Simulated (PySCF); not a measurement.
# BSi₂NH₁₀: geometry relaxation

System: BSi₂NH₁₀, SMILES [NH3+][BH2-][SiH2][SiH3].
Method: PBE0-D3(BJ)/def2-SVP geometry optimisation, gas phase (PySCF 2.14.0).

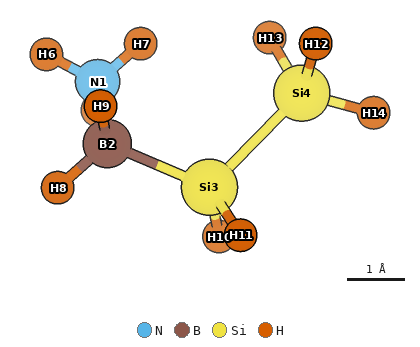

**Figure 1.** The starting structure (ball-and-stick view, seen at a tilt; atoms are numbered from 1 in the order of the input).

**The input**
```
{"job": {"xc": "PBE0", "basis": "def2-SVP", "d3": "d3bj", "grid": 1, "shake": 0.01, "kind": "geom"}, "charge": 0, "multiplicity": 1}
N     -1.709850     0.212420     0.425710
B     -1.076760    -0.994130    -0.476760
Si     0.683910    -0.341370    -1.085680
Si     1.922700     0.618790     0.669330
H     -1.891670     1.033810    -0.189930
H     -2.615920    -0.062820     0.819000
H     -1.073150     0.494560     1.162460
H     -1.845970    -1.188440    -1.349960
H     -1.009510    -1.912200     0.294750
H      0.640750     0.748260    -2.083250
H      1.609470    -1.296760    -1.725480
H      2.351640    -0.322490     1.707960
H      0.975090     1.537320     1.441550
H      3.032100     1.457960     0.382540
```

The first line tells a small driver script what to run in PySCF; the rest is the geometry in Å.

Hardware: 1 CPU thread, shared host.

Run as:
```bash
OMP_NUM_THREADS=1 python <driver script> task.json out
```

**Output**
```
step   0  E = -664.00868531  max force = 0.031619
step   1  E = -664.01574049  max force = 0.005182
step   2  E = -664.01604641  max force = 0.001709
step   3  E = -664.01612805  max force = 0.001048
step   4  E = -664.01615892  max force = 0.000616
step   5  E = -664.01619505  max force = 0.000757
step   6  E = -664.01622730  max force = 0.000779
step   7  E = -664.01624910  max force = 0.000491
step   8  E = -664.01625604  max force = 0.000256
optimisation converged
```

**Trajectory as extended XYZ (Å, eV, eV/Å), 9 frames, from step=0 to step=8**
```
14
Properties=species:S:1:pos:R:3:forces:R:3 step=0 energy=-18068.59666
N    -1.7099    0.2124    0.4257   -0.7397   0.4787  -1.1701
B    -1.0768   -0.9941   -0.4768   -0.1491   0.3550   1.0374
Si    0.6839   -0.3414   -1.0857    0.7801   0.0168  -0.0339
Si    1.9227    0.6188    0.6693   -1.6259  -0.2322   0.3963
H    -1.8917    1.0338   -0.1899    0.2117  -0.5282   0.6670
H    -2.6159   -0.0628    0.8190    0.2605   0.0456   0.0855
H    -1.0732    0.4946    1.1625    0.1087   0.2108   0.3515
H    -1.8460   -1.1884   -1.3500   -0.5724  -0.1811  -0.7758
H    -1.0095   -1.9122    0.2948    0.1849  -0.4788   0.1718
H     0.6408    0.7483   -2.0833   -0.1366   0.5336  -0.3164
H     1.6095   -1.2968   -1.7255    0.2022  -0.4595  -0.1255
H     2.3516   -0.3225    1.7080    0.1919  -0.5386   0.3546
H     0.9751    1.5373    1.4416    0.0332  -0.1047  -0.1238
H     3.0321    1.4580    0.3825    1.2505   0.8825  -0.5187
14
Properties=species:S:1:pos:R:3:forces:R:3 step=1 energy=-18068.78864
N    -1.7516    0.1858    0.4202    0.2131   0.2665   0.0915
B    -1.0421   -0.9669   -0.4690   -0.0449  -0.0460  -0.2355
Si    0.7497   -0.2867   -1.1360   -0.0227   0.0872  -0.0271
Si    1.8809    0.6467    0.7052    0.1862   0.1115  -0.0431
H    -2.0996    0.9754   -0.1327    0.1146  -0.1321   0.0058
H    -2.5467   -0.2184    0.9042   -0.2510  -0.0438   0.1613
H    -1.1151    0.5712    1.1308   -0.1286  -0.0594  -0.1333
H    -1.8222   -1.2215   -1.3797    0.0616  -0.0200   0.0673
H    -0.8779   -1.9165    0.2824    0.0251   0.0029   0.0107
H     0.6831    0.8543   -2.1286    0.0047  -0.0557   0.0562
H     1.6476   -1.3181   -1.7530   -0.0238  -0.0028   0.0357
H     2.3271   -0.3733    1.7097    0.0110  -0.0104  -0.0370
H     0.9134    1.5274    1.4682   -0.0290  -0.0058  -0.0233
H     3.0537    1.5317    0.3713   -0.1164  -0.0919   0.0709
14
Properties=species:S:1:pos:R:3:forces:R:3 step=2 energy=-18068.79696
N    -1.7582    0.1868    0.4187   -0.0374  -0.0289   0.0879
B    -1.0419   -0.9712   -0.4681   -0.0157  -0.0222  -0.0716
Si    0.7476   -0.2804   -1.1323   -0.0099   0.0444   0.0203
Si    1.8899    0.6487    0.7042    0.0416   0.0313  -0.0115
H    -2.0901    0.9656   -0.1522    0.0265   0.0017  -0.0439
H    -2.5674   -0.2012    0.9072   -0.0014   0.0424  -0.0098
H    -1.1275    0.5794    1.1243   -0.0034  -0.0139  -0.0088
H    -1.8154   -1.2364   -1.3769    0.0121  -0.0102   0.0221
H    -0.8705   -1.9171    0.2870    0.0224   0.0088   0.0063
H     0.6770    0.8571   -2.1217    0.0010  -0.0032   0.0010
H     1.6450   -1.3117   -1.7463   -0.0111  -0.0202   0.0077
H     2.3425   -0.3818    1.6938    0.0066  -0.0116  -0.0150
H     0.9149    1.5174    1.4718   -0.0117  -0.0049  -0.0060
H     3.0544    1.5361    0.3837   -0.0196  -0.0135   0.0212
14
Properties=species:S:1:pos:R:3:forces:R:3 step=3 energy=-18068.79918
N    -1.7628    0.1877    0.4138   -0.0539  -0.0423   0.0030
B    -1.0409   -0.9766   -0.4644   -0.0029  -0.0033   0.0174
Si    0.7445   -0.2744   -1.1279    0.0109   0.0120   0.0095
Si    1.8948    0.6504    0.7056   -0.0247  -0.0132   0.0067
H    -2.0793    0.9589   -0.1758    0.0081   0.0168  -0.0109
H    -2.5815   -0.1823    0.9012    0.0202   0.0207  -0.0304
H    -1.1345    0.5852    1.1172    0.0226   0.0019   0.0222
H    -1.8105   -1.2527   -1.3710   -0.0086  -0.0093  -0.0050
H    -0.8612   -1.9164    0.2963    0.0161   0.0113   0.0063
H     0.6683    0.8612   -2.1176    0.0004   0.0074  -0.0118
H     1.6403   -1.3076   -1.7412   -0.0069  -0.0129  -0.0036
H     2.3558   -0.3916    1.6791    0.0018  -0.0049  -0.0034
H     0.9140    1.5049    1.4821    0.0008  -0.0038   0.0043
H     3.0532    1.5444    0.3958    0.0162   0.0195  -0.0043
14
Properties=species:S:1:pos:R:3:forces:R:3 step=4 energy=-18068.80002
N    -1.7661    0.1896    0.4080   -0.0190  -0.0179  -0.0246
B    -1.0389   -0.9797   -0.4600   -0.0039   0.0076   0.0317
Si    0.7436   -0.2713   -1.1253    0.0138  -0.0006  -0.0068
Si    1.8962    0.6506    0.7079   -0.0256  -0.0181   0.0087
H    -2.0712    0.9576   -0.1922    0.0021   0.0165   0.0051
H    -2.5918   -0.1700    0.8905    0.0100   0.0020  -0.0213
H    -1.1404    0.5891    1.1131    0.0095  -0.0025   0.0174
H    -1.8060   -1.2653   -1.3657   -0.0080  -0.0102  -0.0065
H    -0.8532   -1.9130    0.3070    0.0092   0.0100   0.0079
H     0.6628    0.8628   -2.1172    0.0015   0.0029  -0.0059
H     1.6374   -1.3064   -1.7391   -0.0047  -0.0041  -0.0043
H     2.3651   -0.3989    1.6695    0.0007  -0.0001   0.0004
H     0.9127    1.4934    1.4935    0.0037  -0.0026   0.0056
H     3.0500    1.5525    0.4031    0.0107   0.0170  -0.0073
14
Properties=species:S:1:pos:R:3:forces:R:3 step=5 energy=-18068.80101
N    -1.7707    0.1940    0.3977    0.0238   0.0147  -0.0389
B    -1.0353   -0.9826   -0.4529   -0.0056   0.0173   0.0212
Si    0.7440   -0.2690   -1.1226    0.0064  -0.0128  -0.0184
Si    1.8968    0.6496    0.7116   -0.0091  -0.0127   0.0062
H    -2.0594    0.9602   -0.2133   -0.0021   0.0093   0.0169
H    -2.6066   -0.1549    0.8691   -0.0067  -0.0144  -0.0053
H    -1.1516    0.5935    1.1091   -0.0083  -0.0087   0.0072
H    -1.7982   -1.2836   -1.3575   -0.0026  -0.0111   0.0001
H    -0.8427   -1.9043    0.3261    0.0003   0.0057   0.0088
H     0.6576    0.8625   -2.1178    0.0030  -0.0016   0.0031
H     1.6352   -1.3063   -1.7371   -0.0006   0.0044  -0.0025
H     2.3788   -0.4080    1.6578    0.0011   0.0044   0.0030
H     0.9100    1.4748    1.5114    0.0027  -0.0007   0.0035
H     3.0423    1.5653    0.4117   -0.0024   0.0060  -0.0049
14
Properties=species:S:1:pos:R:3:forces:R:3 step=6 energy=-18068.80188
N    -1.7748    0.1997    0.3860    0.0400   0.0295  -0.0295
B    -1.0314   -0.9838   -0.4461   -0.0033   0.0193  -0.0006
Si    0.7461   -0.2695   -1.1206   -0.0046  -0.0185  -0.0160
Si    1.8966    0.6475    0.7156    0.0072  -0.0038   0.0020
H    -2.0476    0.9671   -0.2310   -0.0031   0.0017   0.0163
H    -2.6209   -0.1428    0.8431   -0.0146  -0.0172   0.0045
H    -1.1649    0.5960    1.1074   -0.0160  -0.0100  -0.0015
H    -1.7899   -1.3010   -1.3495    0.0013  -0.0102   0.0073
H    -0.8351   -1.8930    0.3465   -0.0054   0.0005   0.0070
H     0.6559    0.8595   -2.1186    0.0038  -0.0022   0.0081
H     1.6355   -1.3083   -1.7352    0.0029   0.0076  -0.0001
H     2.3931   -0.4143    1.6493    0.0022   0.0062   0.0036
H     0.9060    1.4558    1.5277   -0.0004   0.0007   0.0000
H     3.0317    1.5783    0.4186   -0.0101  -0.0035  -0.0010
14
Properties=species:S:1:pos:R:3:forces:R:3 step=7 energy=-18068.80248
N    -1.7773    0.2052    0.3760    0.0253   0.0219  -0.0079
B    -1.0290   -0.9837   -0.4419    0.0020   0.0122  -0.0156
Si    0.7491   -0.2730   -1.1189   -0.0106  -0.0156  -0.0043
Si    1.8962    0.6453    0.7188    0.0119   0.0018  -0.0011
H    -2.0382    0.9759   -0.2420   -0.0011  -0.0025   0.0067
H    -2.6313   -0.1354    0.8200   -0.0111  -0.0085   0.0053
H    -1.1764    0.5962    1.1077   -0.0110  -0.0054  -0.0048
H    -1.7839   -1.3134   -1.3440    0.0017  -0.0065   0.0091
H    -0.8334   -1.8831    0.3622   -0.0060  -0.0027   0.0029
H     0.6583    0.8549   -2.1180    0.0034  -0.0002   0.0070
H     1.6384   -1.3121   -1.7329    0.0039   0.0053   0.0012
H     2.4051   -0.4155    1.6468    0.0027   0.0050   0.0028
H     0.9013    1.4415    1.5374   -0.0026   0.0013  -0.0024
H     3.0213    1.5884    0.4221   -0.0084  -0.0061   0.0011
14
Properties=species:S:1:pos:R:3:forces:R:3 step=8 energy=-18068.80267
N    -1.7777    0.2081    0.3714    0.0037   0.0061   0.0050
B    -1.0288   -0.9835   -0.4416    0.0042   0.0036  -0.0132
Si    0.7512   -0.2773   -1.1174   -0.0077  -0.0083   0.0039
Si    1.8960    0.6442    0.7204    0.0061   0.0013  -0.0010
H    -2.0338    0.9813   -0.2452    0.0009  -0.0020  -0.0017
H    -2.6351   -0.1326    0.8093   -0.0033   0.0003   0.0014
H    -1.1810    0.5951    1.1083   -0.0024  -0.0002  -0.0031
H    -1.7826   -1.3173   -1.3430    0.0000  -0.0025   0.0049
H    -0.8368   -1.8797    0.3671   -0.0032  -0.0025   0.0000
H     0.6623    0.8512   -2.1158    0.0023   0.0013   0.0028
H     1.6417   -1.3156   -1.7306    0.0025   0.0015   0.0011
H     2.4106   -0.4124    1.6501    0.0018   0.0031   0.0017
H     0.8981    1.4373    1.5383   -0.0022   0.0011  -0.0021
H     3.0161    1.5922    0.4219   -0.0028  -0.0029   0.0003
```

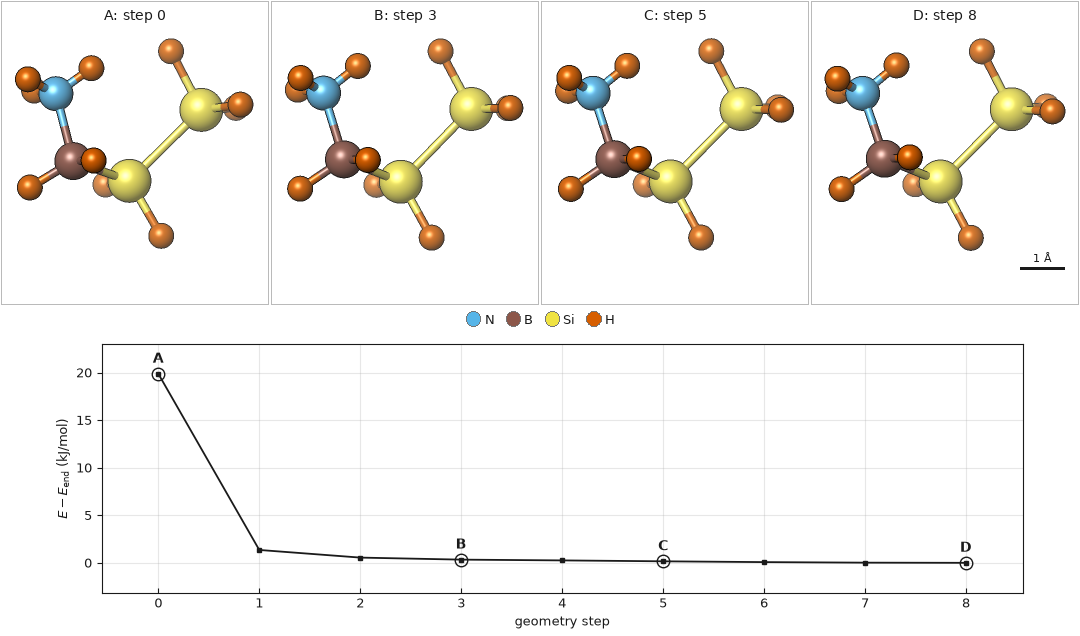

**Figure 2.** Frames of the relaxation (ball-and-stick view, seen at a tilt) above the curves, on which the letters mark them (steps are counted from 0).

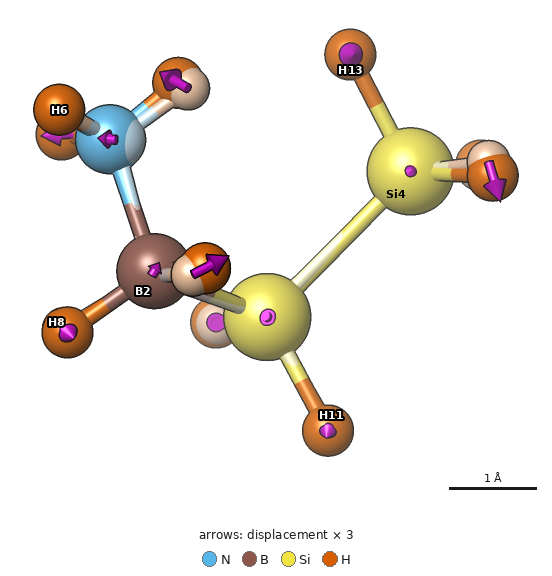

**Figure 3.** Start (faint) and end (solid) with the displacements as pink arrows, magnified 3 times (ball-and-stick view, seen at a tilt). The two geometries are laid on each other by the best rigid fit. The largest moves after the best rigid fit, 0.17 Å, are those of H7, H9 and H12. Largest moves by element: H 0.17 Å, N 0.08 Å, Si 0.07 Å, B 0.06 Å. Among the contacts that change: Si4–H14 1.420 → 1.498 Å, B2–Si3 1.974 → 2.031 Å, B2–H8 1.180 → 1.221 Å, Si4–H12 1.466 → 1.498 Å. Among the angles that change: H10–Si3–H11 101.7° → 106.4°, B2–Si3–Si4 112.0° → 107.6°, B2–Si3–H11 118.6° → 114.6°. Over 8 geometry steps the energy falls by 19.9 kJ/mol. Largest force component: 1.6 eV/Å at the start, 0.013 eV/Å at the end. (Atoms are counted from 1 in the order of the input.)

**Key numbers**

- outcome: converged
- total energy: −664.016256 hartree
- dipole moment: 5.45 D
- point group: C1
- wall time: 57 s
- peak memory: 0.48 GiB

Hardware: one thread of Arm Neoverse N1. The machine was shared with other jobs.
